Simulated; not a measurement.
GdCo2B2: geometry relaxation (part 1 of 4)

System: GdCo2B2 (disordered cell, 15 atoms in the cell).
Method: DFT PBEsol, scalar-relativistic, plane waves, PAW, spin-polarised.

It belongs to a series of runs on one base structure; here: the quenched cell relaxed, volume free. Figures and captions count atoms from 1; the log counts them from 0 in places.

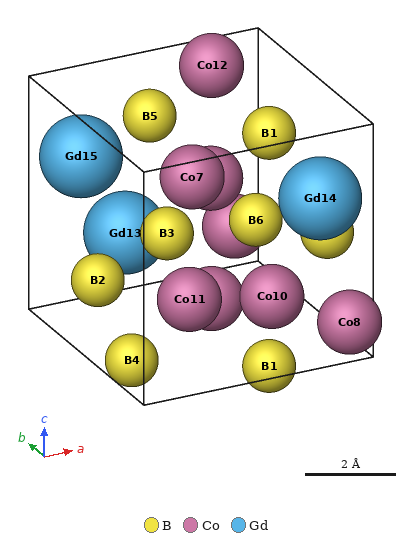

**Figure 1.** The structure as given in the input (spheres-only view of the cell of the calculation, seen at an oblique angle; atoms are numbered from 1 in the order of the input). An atom can appear more than once, as a periodic image.

Input:
```yaml
crystal:
  lattice:
    - [5.7362504871, 0.0, 0.0]
    - [0.0, 5.7362504871, 0.0]
    - [0.0, 0.0, 5.7362504871]
  atoms:
    - { symbol: B, position: [0.6029203987, 0.113661414, 0.9969919891] }
    - { symbol: B, position: [0.038032423, 0.4765255072, 0.3323013186] }
    - { symbol: B, position: [0.2903480884, 0.3782149681, 0.5213207688] }
    - { symbol: B, position: [0.0995407562, 0.3042861059, 0.0467001559] }
    - { symbol: B, position: [0.4864997607, 0.9190728429, 0.763088148] }
    - { symbol: B, position: [0.8460605033, 0.7143809729, 0.3259860476] }
    - { symbol: Co, position: [0.3173524129, 0.2130500671, 0.8263269965] }
    - { symbol: Co, position: [0.9159411535, 0.0377107075, 0.1516281058] }
    - { symbol: Co, position: [0.5926994466, 0.6007770965, 0.6038255741] }
    - { symbol: Co, position: [0.7649324991, 0.4128717743, 0.1384099765] }
    - { symbol: Co, position: [0.3878712622, 0.3779196996, 0.2182241955] }
    - { symbol: Co, position: [0.680849268, 0.7684165654, 0.0001950415] }
    - { symbol: Gd, position: [0.3754466203, 0.9112296115, 0.2873352133], spin: 7.63 }
    - { symbol: Gd, position: [0.8520512015, 0.1662132133, 0.6428784238], spin: 7.63 }
    - { symbol: Gd, position: [0.0740190171, 0.6935821111, 0.7669518317], spin: 7.63 }
basis:
  ecutwfc: 420
kpoints:
  mp_grid: { grid: [1, 1, 1] }
hamiltonian:
  xc: pbesol
scf:
  occupations: { method: gaussian, width: 0.05 }
  lower_state_search: "off"
output:
  forces: true
  stress: true
  eigenvalues: true
  populations: true
  hubbard: { sites: [{ species: Gd, l: f }] }
magnetization:
  spin_polarized: true
relax:
  adjacent_minimum: "off"
  f_tol: 0.05
  max_steps: 45
  cell: { stress_tol: 0.3, fix: [shape] }
```

Run on 8 threads of Arm Neoverse V1, 24 GiB of memory available, shared host.

Launched with:
```bash
dft run input.yaml --threads 8 --pin off --max-ram 14336MiB --backend cpu --events-out ev --progress --plain --runs-dir out
```

Log:
```
Gd: projections on atomic orbitals take those of the free atom [Kr 4d10] 4f7 5s2 5p6 5d1 6s2, of charge +0.00 (hamiltonian.pseudopotentials.projection_atoms); the dataset's partial waves leave at most 2.5e-4 of an orbital's norm unspanned inside its sphere
Engine: dft, aarch64-unknown-linux-gnu
Pseudopotentials: kind: paw
Pseudopotential: B, paw, valence charge 3, recommended cutoff 420 eV (normal), B.paw
Pseudopotential: Co, paw, valence charge 17, recommended cutoff 420 eV (normal), Co.paw
Pseudopotential: Gd, paw, valence charge 18, recommended cutoff 420 eV (normal), Gd.paw
Functional definition: PBEsol
  exchange = pbesol_x
  correlation = pbesol_c
Crystal: 15 atoms, lattice volume = 188.749 Å³
Basis set: ecut = 420 eV, 3743 PW (Γ), exchange–correlation on 80×80×80 points (8 copies of the dense FFT grid, shifted against one another)
Bands: 119, of which v1, the nominal top of the filled ones, is band 87 counted from 1 (86 counted from 0)
Symmetry: 1 space group operations
Space group: P1 (ITA 1), of the structure as read, at distance tolerance 5.7e-5 Å
Magnetic group: BNS 1.1 (UNI 1), of the structure as read, at distance tolerance 5.7e-5 Å
k-points: 1
Non-local potential: B, projectors of the file, l = 0: 2, l = 1: 2, l = 2: 1
Non-local potential: Co, projectors of the file, l = 0: 3, l = 1: 2, l = 2: 3, l = 3: 1
Non-local potential: Gd, projectors of the file, l = 0: 3, l = 1: 2, l = 2: 2, l = 3: 3
PAW form: soft (Blöchl's): semilocal exchange-correlation on the pseudo side does not see the compensation charge
PAW frozen core: B, regenerated for the run's functional, and the local potential with it (the file was generated under x = pbe(κ = 0.804, μ = 0.2195149727645171), c = pbe(β = 0.06672455060314922))
PAW frozen core: Co, regenerated for the run's functional, and the local potential with it (the file was generated under x = pbe(κ = 0.804, μ = 0.2195149727645171), c = pbe(β = 0.06672455060314922))
PAW frozen core: Gd, regenerated for the run's functional, and the local potential with it (the file was generated under x = pbe(κ = 0.804, μ = 0.2195149727645171), c = pbe(β = 0.06672455060314922))
PAW one-centre angular grid: B, 110 points (default); XC on 64 Gauss nodes
PAW one-centre angular grid: Co, 590 points (default); XC on 64 Gauss nodes
PAW one-centre angular grid: Gd, 590 points (default); XC on 64 Gauss nodes
Initial density: superposition of atomic densities (chi_scale 0.1, normalization cell, long waves kept (reshape's long-wave potential 0.01 eV rms))
Starting moments: Σ|m| = 22.89 μB on 3 of 15 sites
Initial wavefunctions: pseudopotential atomic-orbital guess
Functional: x = pbesol(κ = 0.804, μ = 0.12345679012345678), c = pbesol(β = 0.046)
SCF iter   1: F=—  HF=-59162.855777 eV  |F-HF|=—  |Δ(HF+E_count)|=         —  Δρ=2.28e-1 (↑2.28e-1 ↓2.11e-1)  dr2=2.15e2  dr2_m=3.25e1  M=19.939 μB ∫|m|=20.821 μB  β_m=0.11  ethr=3.10e-3  ⟨swp⟩=6.0  Hψ=785  notcnv=0  defer=5
Mixer restart at iter 1: flushing history
preconditioner: auto → Kerker (q_TF=auto, 2.692 Å⁻¹)  [metal: Δε(μ)=0.039 eV  Ē_g=8.057 eV  σ=0.050 eV  W_gap=0.42  n_scr=80 (ndim 8)  ℏωp=29.6 eV  f_vac=0.000  D(μ)=27.21/eV (n_scr^D=436)]
spin=Collinear: Kerker preconditioning applied to the charge; magnetization (m = ρ↑ − ρ↓) channel mixes plain (no charge-response kernel on spin).
SCF iter   2: F=—  HF=-59157.845346 eV  |F-HF|=—  |Δ(HF+E_count)|=    5.01e0  Δρ=1.90e-1 (↑1.43e-1 ↓1.90e-1)  dr2=2.40e1  dr2_m=4.26e1  M=21.998 μB ∫|m|=22.849 μB  β_m=0.19  ethr=3.10e-3  ⟨swp⟩=3.0  Hψ=505  notcnv=0  defer=33
Mixer restart at iter 2: flushing history
preconditioner: auto → Resta (q_TF=auto, 2.692 Å⁻¹)  ε∞=14.0  [insulator: Δε(μ)=0.069 eV  Ē_g=8.215 eV  σ=0.050 eV  W_gap=0.67  n_scr=80 (ndim 8)  ℏωp=29.6 eV  f_vac=0.000  D(μ)=14.07/eV (n_scr^D=170)  ε∞_Penn≈14.0]
spin=Collinear: Resta preconditioning applied to the charge; magnetization (m = ρ↑ − ρ↓) channel mixes plain (no charge-response kernel on spin).
SCF iter   3: F=—  HF=-59156.588972 eV  |F-HF|=—  |Δ(HF+E_count)|=    1.26e0  Δρ=1.57e-1 (↑1.16e-1 ↓1.57e-1)  dr2=1.35e1  dr2_m=2.99e1  M=21.987 μB ∫|m|=22.898 μB  β_m=0.31  ethr=3.10e-3  ⟨swp⟩=3.0  Hψ=319  notcnv=0  defer=25
Mixer restart at iter 3: flushing history
SCF iter   4: F=—  HF=-59155.091251 eV  |F-HF|=—  |Δ(HF+E_count)|=    1.50e0  Δρ=1.15e-1 (↑8.17e-2 ↓1.15e-1)  dr2=8.85e0  dr2_m=1.55e1  M=21.988 μB ∫|m|=22.787 μB  β_m=0.55  ethr=3.10e-3  ⟨swp⟩=2.5  Hψ=521  notcnv=0  defer=25
Mixer restart at iter 4: flushing history
SCF iter   5: F=—  HF=-59153.377894 eV  |F-HF|=—  |Δ(HF+E_count)|=    1.71e0  Δρ=6.13e-2 (↑4.00e-2 ↓6.13e-2)  dr2=5.22e0  dr2_m=3.79e0  M=21.989 μB ∫|m|=22.614 μB  β_m=1.00  ethr=3.10e-3  ⟨swp⟩=2.5  Hψ=417  notcnv=0  defer=25
SCF iter   6: F=—  HF=-59153.855460 eV  |F-HF|=—  |Δ(HF+E_count)|=   4.78e-1  Δρ=2.43e-2 (↑2.27e-2 ↓2.43e-2)  dr2=4.17e0  dr2_m=3.99e-2  M=21.984 μB ∫|m|=22.427 μB  β_m=0.30  ethr=3.00e-3  ⟨swp⟩=2.5  Hψ=394  notcnv=0  defer=25
Mixer restart at iter 6: flushing history
spin-set hold released at iteration 6 (site moments contracting): the magnetisation degrees of freedom join the quasi-Newton model from the next iteration; the mixer history was flushed
SCF iter   7: F=—  HF=-59158.053218 eV  |F-HF|=—  |Δ(HF+E_count)|=    4.20e0  Δρ=6.56e-2 (↑6.56e-2 ↓5.43e-2)  dr2=2.48e1  dr2_m=1.53e-1  M=21.929 μB ∫|m|=22.247 μB  β_m=0.42  ethr=2.40e-3  ⟨swp⟩=2.5  Hψ=358  notcnv=0  defer=26
SCF iter   8: F=—  HF=-59168.680644 eV  |F-HF|=—  |Δ(HF+E_count)|=    1.06e1  Δρ=2.10e-1 (↑2.03e-1 ↓2.10e-1)  dr2=3.27e2  dr2_m=3.56e-1  M=21.425 μB ∫|m|=21.734 μB  β_m=0.12  ethr=2.40e-3  ⟨swp⟩=4.0  Hψ=634  notcnv=0  defer=26  recentre
SCF iter   9: F=—  HF=-59160.633645 eV  |F-HF|=—  |Δ(HF+E_count)|=    8.05e0  Δρ=6.70e-2 (↑6.70e-2 ↓6.68e-2)  dr2=2.85e1  dr2_m=4.47e-2  M=21.995 μB ∫|m|=22.385 μB  β_m=0.17  ethr=2.40e-3  ⟨swp⟩=3.0  Hψ=516  notcnv=0  defer=26
SCF iter  10: F=—  HF=-59161.014165 eV  |F-HF|=—  |Δ(HF+E_count)|=   3.81e-1  Δρ=3.76e-2 (↑3.76e-2 ↓3.63e-2)  dr2=9.13e0  dr2_m=6.18e-2  M=22.000 μB ∫|m|=22.426 μB  β_m=0.25  ethr=2.40e-3  ⟨swp⟩=2.5  Hψ=329  notcnv=0  defer=26
SCF iter  11: F=—  HF=-59160.706081 eV  |F-HF|=—  |Δ(HF+E_count)|=   3.08e-1  Δρ=2.26e-2 (↑2.19e-2 ↓2.26e-2)  dr2=3.19e0  dr2_m=6.95e-2  M=22.000 μB ∫|m|=22.429 μB  β_m=0.23  ethr=2.40e-3  ⟨swp⟩=2.0  Hψ=249  notcnv=0  defer=26
SCF iter  12: F=—  HF=-59160.623205 eV  |F-HF|=—  |Δ(HF+E_count)|=   8.29e-2  Δρ=1.51e-2 (↑1.51e-2 ↓1.09e-2)  dr2=1.02e0  dr2_m=6.85e-2  M=22.000 μB ∫|m|=22.498 μB  β_m=0.27  ethr=1.83e-3  ⟨swp⟩=2.0  Hψ=278  notcnv=0  defer=26
SCF iter  13: F=—  HF=-59160.615613 eV  |F-HF|=—  |Δ(HF+E_count)|=   7.59e-3  Δρ=1.42e-2 (↑1.42e-2 ↓1.32e-2)  dr2=1.18e0  dr2_m=5.29e-2  M=22.000 μB ∫|m|=22.513 μB  β_m=0.27  ethr=5.85e-4  ⟨swp⟩=2.0  Hψ=282  notcnv=0  defer=26
SCF iter  14: F=—  HF=-59160.579482 eV  |F-HF|=—  |Δ(HF+E_count)|=   3.61e-2  Δρ=1.14e-2 (↑1.14e-2 ↓8.40e-3)  dr2=5.71e-1  dr2_m=3.87e-2  M=22.000 μB ∫|m|=22.574 μB  β_m=0.15  ethr=5.85e-4  ⟨swp⟩=2.0  Hψ=249  notcnv=0  defer=26
SCF iter  15: F=—  HF=-59160.560233 eV  |F-HF|=—  |Δ(HF+E_count)|=   1.92e-2  Δρ=5.64e-3 (↑5.59e-3 ↓5.64e-3)  dr2=6.68e-2  dr2_m=3.34e-2  M=22.000 μB ∫|m|=22.676 μB  β_m=0.32  ethr=3.28e-4  ⟨swp⟩=2.5  Hψ=257  notcnv=0  defer=26
SCF iter  16: F=—  HF=-59160.575313 eV  |F-HF|=—  |Δ(HF+E_count)|=   1.51e-2  Δρ=9.91e-3 (↑9.91e-3 ↓5.28e-3)  dr2=3.35e-1  dr2_m=2.29e-2  M=22.000 μB ∫|m|=22.794 μB  β_m=0.18  ethr=3.84e-5  ⟨swp⟩=2.0  Hψ=350  notcnv=0  defer=26  recentre
SCF iter  17: F=—  HF=-59160.568957 eV  |F-HF|=—  |Δ(HF+E_count)|=   6.36e-3  Δρ=6.96e-3 (↑3.08e-3 ↓6.96e-3)  dr2=1.31e-1  dr2_m=1.96e-2  M=22.000 μB ∫|m|=22.765 μB  β_m=0.16  ethr=3.84e-5  ⟨swp⟩=2.0  Hψ=303  notcnv=0  defer=26
SCF iter  18: F=—  HF=-59160.568873 eV  |F-HF|=—  |Δ(HF+E_count)|=   8.37e-5  Δρ=3.04e-3 (↑3.04e-3 ↓2.92e-3)  dr2=1.63e-2  dr2_m=1.02e-2  M=22.000 μB ∫|m|=22.908 μB  β_m=0.24  ethr=3.84e-5  ⟨swp⟩=2.0  Hψ=306  notcnv=0  defer=26
SCF iter  19: F=—  HF=-59160.571252 eV  |F-HF|=—  |Δ(HF+E_count)|=   2.38e-3  Δρ=3.33e-3 (↑3.33e-3 ↓2.02e-3)  dr2=1.91e-2  dr2_m=9.08e-3  M=22.000 μB ∫|m|=23.042 μB  β_m=0.47  ethr=9.38e-6  ⟨swp⟩=2.0  Hψ=269  notcnv=0  defer=26
SCF iter  20: F=—  HF=-59160.581511 eV  |F-HF|=—  |Δ(HF+E_count)|=   1.03e-2  Δρ=6.54e-3 (↑6.54e-3 ↓4.81e-3)  dr2=1.88e-1  dr2_m=8.57e-3  M=22.000 μB ∫|m|=23.127 μB  β_m=0.17  ethr=9.38e-6  ⟨swp⟩=2.0  Hψ=344  notcnv=0  defer=26  recentre
SCF iter  21: F=—  HF=-59160.574146 eV  |F-HF|=—  |Δ(HF+E_count)|=   7.37e-3  Δρ=2.58e-3 (↑1.55e-3 ↓2.58e-3)  dr2=7.40e-3  dr2_m=5.48e-3  M=22.000 μB ∫|m|=23.096 μB  β_m=0.25  ethr=9.38e-6  ⟨swp⟩=2.0  Hψ=314  notcnv=0  defer=26
SCF iter  22: F=—  HF=-59160.578410 eV  |F-HF|=—  |Δ(HF+E_count)|=   4.26e-3  Δρ=2.58e-3 (↑1.60e-3 ↓2.58e-3)  dr2=1.75e-2  dr2_m=3.20e-3  M=22.000 μB ∫|m|=23.233 μB  β_m=0.34  ethr=4.25e-6  ⟨swp⟩=2.5  Hψ=377  notcnv=0  defer=26
SCF iter  23: F=—  HF=-59160.580915 eV  |F-HF|=—  |Δ(HF+E_count)|=   2.50e-3  Δρ=2.51e-3 (↑2.13e-3 ↓2.51e-3)  dr2=2.74e-2  dr2_m=1.94e-3  M=22.000 μB ∫|m|=23.392 μB  β_m=0.35  ethr=4.25e-6  ⟨swp⟩=2.0  Hψ=323  notcnv=0  defer=26
SCF iter  24: F=—  HF=-59160.580414 eV  |F-HF|=—  |Δ(HF+E_count)|=   5.01e-4  Δρ=1.83e-3 (↑1.60e-3 ↓1.83e-3)  dr2=1.26e-2  dr2_m=1.82e-3  M=22.000 μB ∫|m|=23.438 μB  β_m=0.43  ethr=4.25e-6  ⟨swp⟩=2.0  Hψ=265  notcnv=0  defer=26
SCF iter  25: F=—  HF=-59160.580349 eV  |F-HF|=—  |Δ(HF+E_count)|=   6.54e-5  Δρ=1.63e-3 (↑1.63e-3 ↓1.12e-3)  dr2=8.81e-3  dr2_m=1.06e-3  M=22.000 μB ∫|m|=23.466 μB  β_m=0.49  ethr=4.25e-6  ⟨swp⟩=2.0  Hψ=270  notcnv=0  defer=26
SCF iter  26: F=—  HF=-59160.581394 eV  |F-HF|=—  |Δ(HF+E_count)|=   1.05e-3  Δρ=2.24e-3 (↑1.90e-3 ↓2.24e-3)  dr2=2.67e-2  dr2_m=5.08e-4  M=22.000 μB ∫|m|=23.490 μB  β_m=0.39  ethr=4.25e-6  ⟨swp⟩=2.0  Hψ=267  notcnv=0  defer=26  recentre
SCF iter  27: F=—  HF=-59160.580598 eV  |F-HF|=—  |Δ(HF+E_count)|=   7.96e-4  Δρ=1.19e-3 (↑1.19e-3 ↓7.09e-4)  dr2=3.92e-3  dr2_m=5.94e-4  M=22.000 μB ∫|m|=23.507 μB  β_m=0.52  ethr=4.25e-6  ⟨swp⟩=2.0  Hψ=260  notcnv=0  defer=26
SCF iter  28: F=—  HF=-59160.580867 eV  |F-HF|=—  |Δ(HF+E_count)|=   2.70e-4  Δρ=1.15e-3 (↑1.15e-3 ↓9.24e-4)  dr2=6.38e-3  dr2_m=2.04e-4  M=22.000 μB ∫|m|=23.516 μB  β_m=0.47  ethr=2.25e-6  ⟨swp⟩=2.0  Hψ=264  notcnv=0  defer=26
SCF iter  29: F=—  HF=-59160.581277 eV  |F-HF|=—  |Δ(HF+E_count)|=   4.10e-4  Δρ=1.60e-3 (↑1.60e-3 ↓1.59e-3)  dr2=1.60e-2  dr2_m=2.52e-4  M=22.000 μB ∫|m|=23.514 μB  β_m=0.33  ethr=2.25e-6  ⟨swp⟩=2.0  Hψ=285  notcnv=0  defer=26  recentre
SCF iter  30: F=—  HF=-59160.580761 eV  |F-HF|=—  |Δ(HF+E_count)|=   5.16e-4  Δρ=6.39e-4 (↑6.39e-4 ↓2.95e-4)  dr2=1.10e-3  dr2_m=1.22e-4  M=22.000 μB ∫|m|=23.526 μB  β_m=0.40  ethr=2.25e-6  ⟨swp⟩=2.0  Hψ=261  notcnv=0  defer=26
SCF iter  31: F=—  HF=-59160.580811 eV  |F-HF|=—  |Δ(HF+E_count)|=   4.97e-5  Δρ=3.88e-4 (↑3.88e-4 ↓2.62e-4)  dr2=5.71e-4  dr2_m=5.03e-5  M=22.000 μB ∫|m|=23.528 μB  β_m=0.44  ethr=6.32e-7  ⟨swp⟩=1.5  Hψ=233  notcnv=0  defer=26
SCF iter  32: F=—  HF=-59160.580810 eV  |F-HF|=—  |Δ(HF+E_count)|=   9.20e-7  Δρ=6.26e-4 (↑4.98e-4 ↓6.26e-4)  dr2=1.95e-3  dr2_m=4.97e-5  M=22.000 μB ∫|m|=23.528 μB  β_m=0.33  ethr=3.28e-7  ⟨swp⟩=2.0  Hψ=267  notcnv=0  defer=26  recentre
SCF iter  33: F=—  HF=-59160.580736 eV  |F-HF|=—  |Δ(HF+E_count)|=   7.38e-5  Δρ=2.77e-4 (↑2.09e-4 ↓2.77e-4)  dr2=3.21e-4  dr2_m=2.57e-5  M=22.000 μB ∫|m|=23.525 μB  β_m=0.42  ethr=3.28e-7  ⟨swp⟩=2.0  Hψ=263  notcnv=0  defer=26
SCF iter  34: F=—  HF=-59160.580742 eV  |F-HF|=—  |Δ(HF+E_count)|=   6.29e-6  Δρ=2.53e-4 (↑2.53e-4 ↓1.99e-4)  dr2=3.00e-4  dr2_m=6.52e-6  M=22.000 μB ∫|m|=23.527 μB  β_m=0.37  ethr=1.84e-7  ⟨swp⟩=2.0  Hψ=256  notcnv=0  defer=26
SCF iter  35: F=—  HF=-59160.580674 eV  |F-HF|=—  |Δ(HF+E_count)|=   6.80e-5  Δρ=2.29e-4 (↑1.28e-4 ↓2.29e-4)  dr2=1.72e-4  dr2_m=1.54e-5  M=22.000 μB ∫|m|=23.527 μB  β_m=0.40  ethr=1.72e-7  ⟨swp⟩=2.0  Hψ=241  notcnv=0  defer=26
SCF iter  36: F=—  HF=-59160.580800 eV  |F-HF|=—  |Δ(HF+E_count)|=   1.25e-4  Δρ=3.13e-4 (↑2.57e-4 ↓3.13e-4)  dr2=4.90e-4  dr2_m=1.07e-5  M=22.000 μB ∫|m|=23.528 μB  β_m=0.17  ethr=9.86e-8  ⟨swp⟩=2.0  Hψ=266  notcnv=0  defer=26  recentre
SCF iter  37: F=—  HF=-59160.580782 eV  |F-HF|=—  |Δ(HF+E_count)|=   1.82e-5  Δρ=7.42e-5 (↑7.12e-5 ↓7.42e-5)  dr2=1.66e-5  dr2_m=4.69e-6  M=22.000 μB ∫|m|=23.529 μB  β_m=0.25  ethr=9.86e-8  ⟨swp⟩=2.0  Hψ=265  notcnv=0  defer=26
SCF iter  38: F=—  HF=-59160.580822 eV  |F-HF|=—  |Δ(HF+E_count)|=   4.06e-5  Δρ=7.96e-5 (↑7.96e-5 ↓5.78e-5)  dr2=2.34e-5  dr2_m=2.95e-6  M=22.000 μB ∫|m|=23.531 μB  β_m=0.25  ethr=9.56e-9  ⟨swp⟩=2.0  Hψ=270  notcnv=0  defer=26
SCF iter  39: F=—  HF=-59160.580825 eV  |F-HF|=—  |Δ(HF+E_count)|=   2.58e-6  Δρ=1.59e-4 (↑1.59e-4 ↓9.31e-5)  dr2=9.66e-5  dr2_m=3.75e-6  M=22.000 μB ∫|m|=23.531 μB  β_m=0.18  ethr=9.56e-9  ⟨swp⟩=2.0  Hψ=262  notcnv=0  defer=26  recentre
SCF iter  40: F=—  HF=-59160.580822 eV  |F-HF|=—  |Δ(HF+E_count)|=   3.12e-6  Δρ=3.78e-5 (↑2.87e-5 ↓3.78e-5)  dr2=1.48e-6  dr2_m=1.59e-6  M=22.000 μB ∫|m|=23.533 μB  β_m=0.46  ethr=9.56e-9  ⟨swp⟩=2.0  Hψ=256  notcnv=0  defer=26
SCF iter  41: F=—  HF=-59160.580822 eV  |F-HF|=—  |Δ(HF+E_count)|=   5.33e-7  Δρ=4.33e-5 (↑4.13e-5 ↓4.33e-5)  dr2=7.13e-6  dr2_m=1.12e-6  M=22.000 μB ∫|m|=23.533 μB  β_m=0.46  ethr=8.53e-10  ⟨swp⟩=2.0  Hψ=319  notcnv=0  defer=26
SCF iter  42: F=—  HF=-59160.580824 eV  |F-HF|=—  |Δ(HF+E_count)|=   1.68e-6  Δρ=9.96e-5 (↑7.66e-5 ↓9.96e-5)  dr2=4.53e-5  dr2_m=1.77e-6  M=22.000 μB ∫|m|=23.533 μB  β_m=0.34  ethr=8.53e-10  ⟨swp⟩=2.0  Hψ=383  notcnv=0  defer=26  recentre
```

Time and hardware: the PBEsol cell relaxation behind this (15 atoms in its input) needed 44 s (wall time) on 8 threads of Arm Neoverse V1. The machine was shared, and the program was a development build.
